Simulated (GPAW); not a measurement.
# SnTe (honeycomb monolayer): G0W0 on several meshes in GPAW

How does the mesh move the gap of SnTe (honeycomb monolayer)?

Main program and level: GPAW 26.7.0; PBE and many-body steps on it, plane waves.

### 1. The starting structure

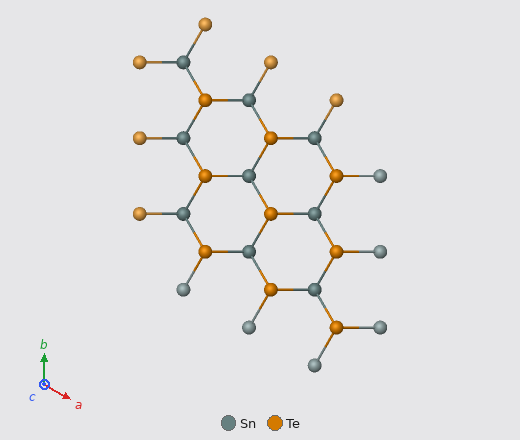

Start, viewed from above; tin teal, tellurium orange. 3×3×1 cells are drawn. Some periodic images of atoms are drawn too.

The cell holds 2 atoms: 1 Sn and 1 Te. Its edges and angles: a = 4.175 Å, b = 4.175 Å, c = 11.400 Å, α = 90.0°, β = 90.0°, γ = 120.0°. Vacuum lies along c.

Structure file:

```xyz
2
Lattice="4.1750 0.0000 0.0000 -2.0875 3.6157 0.0000 0.0000 0.0000 11.4000" Properties=species:S:1:pos:R:3
Sn    0.0000    2.4105    4.8575
Te    2.0875    1.2052    6.5435
```

The structure was relaxed with PBE. The runs that relaxed it are not among those shown. Spin-orbit coupling is left out unless a step names it.

### 2. Empty states on the mesh, 6×6×1 mesh, 289 bands

This step: GPAW 26.7.0; DFT, PBE, plane waves, PAW.

The sums over transitions need many empty states on a uniform mesh; this step solves for them.

Input file run.py:

```python
import json
import numpy as np
from gpaw.mpi import world
from gpaw import GPAW

calc = GPAW('gs.gpw').fixed_density(kpts={'size': (6, 6, 1), 'gamma': True},
    parallel={'domain': 1, 'band': 1},
    txt='nscf.txt')
calc.diagonalize_full_hamiltonian(nbands=289)
calc.write('full.gpw', mode='all')
res = {}
kpts = calc.get_ibz_k_points()
res['kpts'] = kpts
res['eigenvalues'] = [calc.get_eigenvalues(kpt=k) for k in range(len(kpts))]
res['n_electrons'] = calc.get_number_of_electrons()

if world.rank == 0:
    with open('result.json', 'w') as f:
        json.dump(res, f, default=lambda x: x.tolist())
```

Command:

```sh
$ mpirun -n 7 gpaw python run.py
```

Numbers of over 12 decimals in the logs are rounded to 6 here.

Log:

```text
Diagonalizing LCAO Hamiltonian
Converting LCAO to pw mode
convergence criteria:
- Maximum integral of absolute [eigenst]ate change: 4e-08 eV^2 / valence electron
maximum number of iterations: 100

SCF iterations
|iter     |     time |      energy | eigst |  dens |
|iter:   1|  |             | +1.42 |       |
|iter:   2|  |             | -0.09 |       |
|iter:   3|  |             | -1.26 |       |
[...]
|iter:   7|  |             | -5.59 |       |
|iter:   8|  |             | -6.63 |       |
|iter:   9|  |             | -7.62c|       |
SCF steps: 9
  __  _  _
 | _ |_)|_||  |
 |__||  | ||/\| - 26.7.0

Input parameters:
  mode=PW(ecut=450.000000),
  convergence={'density': 1e-06, 'bands': -3},
  gpts=array([21, 21, 56]),
  kpts=MonkhorstPack(size=(6, 6, 1), gamma=True),
  maxiter=100,
  nbands=17,
  occupations=Occupations(name='fermi-dirac', width=0.001, fixmagmom=False),
  parallel={'domain': 1, 'band': 1},
  xc=XC(name='PBE')
Matrix size: 3729x3729
# Writing to full.gpw (mode='all')
  [... matrices ...]

timing:  # [seconds]
  Total: 48.084  # ━━━━━━━━━━━━━━━━━━━━━━━━━━━━━━━━━━━━━━━━━━━━━━━━━━━━━━━━━━
```

Elapsed: 52 s, on 7 MPI ranks of Arm Neoverse V1, shared host; peak memory 7.2 GiB.

Numbers from this step:

| Quantity | Value |
| --- | --- |
| gap | 1.908 eV |
| k of the valence top | 0, 0, 0 |
| k of the conduction bottom | 0.3333, 0, 0 |
| least direct gap | 2.138 eV |
| k points computed | 7 |
| lowest point of the top converged band, above the valence top | 78.1005 eV |

On this mesh the gap is 1.908 eV.

### 3. 6×6×1

Now the one-shot GW correction: screening in the RPA, then the self-energy of the levels asked for.

This step: G0W0 on PBE, plane waves, PAW.

Input file run.py:

```python
import json
import numpy as np
from gpaw.mpi import world
from gpaw.response.g0w0 import G0W0

gw = G0W0('full.gpw',
    filename='gw',
    kpts=[0, 3],
    bands=(8, 12),
    ecut=24,
    nbands=45,
    truncation='2D',
    integrate_gamma='sphere',
    q0_correction=True,
    frequencies={'type': 'nonlinear', 'domega0': 0.15, 'omega2': 15.0},
    eta=0.1,
    nblocksmax=True)
gw.calculate()
res = {mode: {k: v for k, v in r.items() if k != 'sigma_eskwn'}
       for mode, r in gw.all_results.items()}

if world.rank == 0:
    with open('result.json', 'w') as f:
        json.dump(res, f, default=lambda x: x.tolist())
```

Command:

```sh
$ mpirun -n 8 gpaw python run.py
```

Log:

```text
Using integrator: PointIntegrator
NonLinearFrequencyDescriptor(from 0.000 to 42.251 eV, 131 points)
Nonperiodic BCs:  [False False  True]
Using integrator: PointIntegrator
NonLinearFrequencyDescriptor(from 0.000 to 42.251 eV, 131 points)
Nonperiodic BCs:  [False False  True]
Applying analytical 2D correction to W:
    Evaluating Gamma point contribution to W on a 17x17x1 grid
  ___  _ _ _
 |   || | | |
 | | || | | |
 |__ ||_____|
 |___|

BZ k-points: Symmetries present (total): 6

  [... matrices ...]
36 k-points: 6 x 6 x 1 Monkhorst-Pack grid + [1/12,1/12,0.000000]
7 k-points in the irreducible part of the Brillouin zone
       k-points in crystal coordinates                weights
   0:     0.00000000    0.00000000    0.00000000          1/36
   1:     0.16666667    0.00000000    0.00000000          6/36
   2:     0.33333333   -0.16666667    0.00000000          6/36
   3:     0.33333333    0.00000000    0.00000000          6/36
   4:     0.33333333    0.33333333    0.00000000          2/36
   5:     0.50000000    0.33333333    0.00000000         12/36
   6:     0.50000000    0.50000000    0.00000000          3/36

Distributing spins, k-points and bands (1 x 2 x 4) over 2 processes
Number of blocks: 4

Quasi particle states:
k-points (IBZ indices): [0, 3]
Band range: (8, 12)
  [... matrices ...]
Computational parameters:
Plane wave cut-off: 24 eV
Number of bands: 45
Coulomb cutoff: 2D
Broadening: 0.1 eV

fxc modes: GW
Kernel: RPA
Using full-frequency real axis integration
Summing all q:

Calculating screened Coulomb potential
2D Coulomb truncation
NonLinearFrequencyDescriptor(from 0.000 to 42.251 eV, 131 points)
Removing empty qpoint cache files...

Calculating chi0 body with:
    Ground state adapter containing:
    Number of spins: 1
    Number of kpoints: 36
    Number of irreducible kpoints: 7
    Number of completely occupied states: 10
    Number of partially occupied states: 10
    Occupied states memory: 3.768310546875 M / cpu

    Linear response parametrization:
    q_c: [1.3877787807814457e-17, 1.3877787807814457e-17, 0.0]
    Number of frequency points: 131
    Planewave cutoff: 24.0
    Number of bands: 45
    Number of planewaves: 51
    Broadening (eta): 0.1
    comm.size: 8
    kncomm.size: 2
    blockcomm.size: 4

    Memory estimate of potentially large arrays:
        chi0_wGG: 1.299786 M / cpu
Integrating chi0 body.

Symmetries of q_c:
    Direct symmetries (Uq -> q): 6
    Indirect symmetries (TUq -> q): 6
In total 12 allowed symmetries.

  [... matrices ...]
7 groups of equivalent kpoints. 80.555556% reduction.

Integral kind: spectral function
Integrating chi0 head and wings.

Symmetries of q_c:
    Direct symmetries (Uq -> q): 6
    Indirect symmetries (TUq -> q): 6
In total 12 allowed symmetries.

  [... matrices ...]
7 groups of equivalent kpoints. 80.555556% reduction.

Integral kind: spectral function wings

Calculating chi0 body with:
    Ground state adapter containing:
    Number of spins: 1
    Number of kpoints: 36
    Number of irreducible kpoints: 7
    Number of completely occupied states: 10
    Number of partially occupied states: 10
[... the further q-points ...]

Results:
f:      Occupation numbers
eps:     KS-eigenvalues [eV]
vxc:     KS vxc [eV]
exx:     Exact exchange [eV]
sigma:   Self-energies [eV]
dsigma:  Self-energy derivatives
Z:       Renormalization factors
qp:      QP-energies [eV]

k-point 0 (0): (0.000, 0.000, 0.000)                GW
band       f     eps     vxc     exx   sigma  dsigma       Z      qp
                                                                   GW
   8   1.000  -1.450 -14.098 -15.620   1.601  -0.334   0.750  -1.391
   9   1.000  -1.450 -14.098 -15.620   1.601  -0.334   0.750  -1.391
  10   0.000   0.687 -11.456  -7.867  -2.128  -0.303   0.768   1.808
  11   0.000   2.284 -12.257  -7.998  -2.467  -0.398   0.716   3.567

k-point 1 (3): (0.333, 0.000, 0.000)                GW
band       f     eps     vxc     exx   sigma  dsigma       Z      qp
                                                                   GW
   8   1.000  -2.412 -13.234 -15.182   1.829  -0.373   0.728  -2.498
   9   1.000  -1.832 -12.450 -14.182   1.518  -0.362   0.734  -1.989
  10   0.000   0.457 -10.160  -6.926  -2.036  -0.321   0.757   1.364
  11   0.000   2.176 -10.365  -6.506  -2.495  -0.362   0.734   3.178
```

Elapsed: 14 s, on 8 MPI ranks; peak memory 2.3 GiB.

Numbers from this step:

```yaml
g0w0_gap_on_the_points_computed: 2.755 eV
least_direct_g0w0_gap_on_the_computed_points: 3.199 eV
z_at_the_valence_top: 0.7496
z_at_the_conduction_bottom: 0.7570
starting_gap_on_the_mesh: 1.908 eV
k_of_the_valence_top: 0, 0, 0
k_of_the_conduction_bottom: 0.3333, 0, 0
```

The gap on the mesh goes from 1.91 eV to 2.76 eV, a correction of +0.85 eV.

### 4. Empty states on the mesh, 9×9×1 mesh, 55 bands

This step: DFT, PBE, plane waves, PAW.

Input file run.py:

```python
import json
import numpy as np
from gpaw.mpi import world
from gpaw import GPAW

calc = GPAW('gs.gpw').fixed_density(kpts={'size': (9, 9, 1), 'gamma': True},
    nbands=64,
    convergence={'bands': 55},
    txt='nscf.txt')
calc.write('full.gpw', mode='all')
res = {}
kpts = calc.get_ibz_k_points()
res['kpts'] = kpts
res['eigenvalues'] = [calc.get_eigenvalues(kpt=k) for k in range(len(kpts))]
res['n_electrons'] = calc.get_number_of_electrons()

if world.rank == 0:
    with open('result.json', 'w') as f:
        json.dump(res, f, default=lambda x: x.tolist())
```

Command:

```sh
$ mpirun -n 8 gpaw python run.py
```

Log:

```text
Diagonalizing LCAO Hamiltonian
Converting LCAO to pw mode
convergence criteria:
- Maximum integral of absolute [eigenst]ate change: 4e-08 eV^2 / valence electron
maximum number of iterations: 100

SCF iterations
|iter     |     time |      energy | eigst |  dens |
|iter:   1|  |             | +3.77 |       |
|iter:   2|  |             | +2.34 |       |
|iter:   3|  |             | +1.30 |       |
[...]
|iter:  10|  |             | -6.16 |       |
|iter:  11|  |             | -6.95 |       |
|iter:  12|  |             | -7.48c|       |
SCF steps: 12
  __  _  _
 | _ |_)|_||  |
 |__||  | ||/\| - 26.7.0

Input parameters:
  mode=PW(ecut=450.000000),
  convergence={'bands': 55},
  gpts=array([21, 21, 56]),
  kpts=MonkhorstPack(size=(9, 9, 1), gamma=True),
  maxiter=100,
  nbands=64,
  occupations=Occupations(name='fermi-dirac', width=0.001, fixmagmom=False),
  parallel={},
  xc=XC(name='PBE')
# Writing to full.gpw (mode='all')
  [... matrices ...]

timing:  # [seconds]
  Total: 0.070  # ━━━━━━━━━━━━━━━━━━━━━━━━━━━━━━━━━━━━━━━━━━━━━━━━━━━━━━━━━━━
```

Run time: 12 s. Hardware: 8 MPI ranks; peak memory 1.4 GiB.

This step gave:

- gap: 1.908 eV
- k of the valence top: 0, 0, 0
- k of the conduction bottom: 0.3333, 0, 0
- least direct gap: 2.138 eV
- k points computed: 12
- lowest point of the top converged band, above the valence top: 22.86 eV

On this mesh the gap is 1.908 eV.

### 5. 9×9×1

This step: G0W0 on PBE, plane waves, PAW.

Input file run.py:

```python
import json
import numpy as np
from gpaw.mpi import world
from gpaw.response.g0w0 import G0W0

gw = G0W0('full.gpw',
    filename='gw',
    kpts=[0, 5],
    bands=(8, 12),
    ecut=24,
    nbands=45,
    truncation='2D',
    integrate_gamma='sphere',
    q0_correction=True,
    frequencies={'type': 'nonlinear', 'domega0': 0.15, 'omega2': 15.0},
    eta=0.1,
    nblocksmax=True)
gw.calculate()
res = {mode: {k: v for k, v in r.items() if k != 'sigma_eskwn'}
       for mode, r in gw.all_results.items()}

if world.rank == 0:
    with open('result.json', 'w') as f:
        json.dump(res, f, default=lambda x: x.tolist())
```

Command:

```sh
$ mpirun -n 8 gpaw python run.py
```

Log:

```text
Using integrator: PointIntegrator
NonLinearFrequencyDescriptor(from 0.000 to 41.554 eV, 130 points)
Nonperiodic BCs:  [False False  True]
Using integrator: PointIntegrator
NonLinearFrequencyDescriptor(from 0.000 to 41.554 eV, 130 points)
Nonperiodic BCs:  [False False  True]
Applying analytical 2D correction to W:
    Evaluating Gamma point contribution to W on a 13x13x1 grid
  ___  _ _ _
 |   || | | |
 | | || | | |
 |__ ||_____|
 |___|

BZ k-points: Symmetries present (total): 6

  [... matrices ...]
81 k-points: 9 x 9 x 1 Monkhorst-Pack grid
12 k-points in the irreducible part of the Brillouin zone
       k-points in crystal coordinates                weights
   0:     0.00000000    0.00000000    0.00000000          1/81
   1:     0.11111111    0.00000000    0.00000000          6/81
   2:     0.22222222   -0.11111111    0.00000000          6/81
[...]
9:     0.44444444    0.00000000    0.00000000          6/81
          ...
  11:     0.44444444    0.44444444    0.00000000          6/81

Distributing spins, k-points and bands (1 x 2 x 4) over 2 processes
Number of blocks: 4

Quasi particle states:
k-points (IBZ indices): [0, 5]
Band range: (8, 12)
  [... matrices ...]
Computational parameters:
Plane wave cut-off: 24 eV
Number of bands: 45
Coulomb cutoff: 2D
Broadening: 0.1 eV

fxc modes: GW
Kernel: RPA
Using full-frequency real axis integration
Summing all q:

Calculating screened Coulomb potential
2D Coulomb truncation
NonLinearFrequencyDescriptor(from 0.000 to 41.554 eV, 130 points)
Removing empty qpoint cache files...

Calculating chi0 body with:
    Ground state adapter containing:
    Number of spins: 1
    Number of kpoints: 81
    Number of irreducible kpoints: 12
    Number of completely occupied states: 10
[...]
q_c: [0.0, 0.0, 0.0]
    Number of frequency points: 130
    Planewave cutoff: 24.0
    Number of bands: 45
    Number of planewaves: 51
    Broadening (eta): 0.1
    comm.size: 8
    kncomm.size: 2
    blockcomm.size: 4

    Memory estimate of potentially large arrays:
        chi0_wGG: 1.289864 M / cpu
Integrating chi0 body.

Symmetries of q_c:
    Direct symmetries (Uq -> q): 6
    Indirect symmetries (TUq -> q): 6
In total 12 allowed symmetries.

  [... matrices ...]
12 groups of equivalent kpoints. 85.185185% reduction.

Integral kind: spectral function
Integrating chi0 head and wings.

Symmetries of q_c:
    Direct symmetries (Uq -> q): 6
    Indirect symmetries (TUq -> q): 6
In total 12 allowed symmetries.

  [... matrices ...]
12 groups of equivalent kpoints. 85.185185% reduction.

Integral kind: spectral function wings

Calculating chi0 body with:
    Ground state adapter containing:
    Number of spins: 1
    Number of kpoints: 81
    Number of irreducible kpoints: 12
    Number of completely occupied states: 10
    Number of partially occupied states: 10
    Occupied states memory: 3.768310546875 M / cpu

[... the further q-points ...]

Results:
f:      Occupation numbers
eps:     KS-eigenvalues [eV]
vxc:     KS vxc [eV]
exx:     Exact exchange [eV]
sigma:   Self-energies [eV]
dsigma:  Self-energy derivatives
Z:       Renormalization factors
qp:      QP-energies [eV]

k-point 0 (0): (0.000, 0.000, 0.000)                GW
band       f     eps     vxc     exx   sigma  dsigma       Z      qp
                                                                   GW
   8   1.000  -1.450 -14.098 -15.562   1.552  -0.332   0.751  -1.384
   9   1.000  -1.450 -14.098 -15.562   1.552  -0.332   0.751  -1.384
  10   0.000   0.687 -11.456  -7.935  -2.081  -0.292   0.774   1.802
[...]
k-point 1 (5): (0.333, 0.000, 0.000)                GW
band       f     eps     vxc     exx   sigma  dsigma       Z      qp
                                                                   GW
[...]
10   0.000   0.457 -10.160  -6.945  -2.024  -0.310   0.764   1.367
  11   0.000   2.176 -10.365  -6.514  -2.500  -0.355   0.738   3.174
```

The job ended after 31 s (8 MPI ranks; peak memory 3 GiB).

Numbers from this step:

| Property | Result |
| --- | --- |
| G0W0 gap on the points computed | 2.751 eV |
| least direct G0W0 gap on the computed points | 3.186 eV |
| Z at the valence top | 0.7510 |
| Z at the conduction bottom | 0.7635 |
| starting gap on the mesh | 1.908 eV |
| k of the valence top | 0, 0, 0 |
| k of the conduction bottom | 0.3333, 0, 0 |

Against G0W0 in GPAW (6×6×1 mesh, 45 bands, screening to 24 eV, full frequency, Hilbert transform), the gap moves by −0.005 eV.

### 6. Side by side

Times are wall times on 8 MPI ranks of Arm Neoverse V1, shared host, good to a factor of about two.

```
  run   mesh  bands  screening cutoff (eV)  DFT gap (eV)  gap on the mesh (eV)  direct (eV)  time
6×6×1  6×6×1     45                     24         1.908                 2.755        3.199  14 s
9×9×1  9×9×1     45                     24         1.908                 2.751        3.186  31 s
```

### 7. Results

| Quantity | Value |
| --- | --- |
| 6×6×1 | 2.755 eV |
| 9×9×1 | 2.751 eV |
| known limits | not at the basis limit; no spin-orbit coupling |

9×9×1: −0.005 eV against 6×6×1. Bands and cutoff are finite, so the gap is not at the basis limit. The miss can reach some tenths of an eV and take either sign; the mesh is an error of its own. These stock PAW sets were not made for GW; the filled d or f shell of Te lies in the frozen core, which bears on start and correction. In the G0W0 runs levels were corrected at 2 k points alone, so a gap called «on the mesh» is the least over those, and an edge elsewhere would be missed. Mesh or cutoff lie under what a gap needs, so these runs test behaviour and cost; their gaps are not to be quoted. The many-body steps are scalar-relativistic: spin-orbit coupling is not in them.

[Paths, hosts, dates, memory and timing lines, banners, echoed tables and standing remarks are left out of the program output.]

[Logs are printed without paths, hosts, clocks, repeated set-up lines and the standing remarks that a program may print on its own settings, such as how far it seeks lower states.]

[Runs of the session that timed out or met a known fault of the program may be left out.]

[Hosts, paths, dates, database ids (printed as entryN), source tags and the programs' standing remarks are cut or masked in the printed files.]
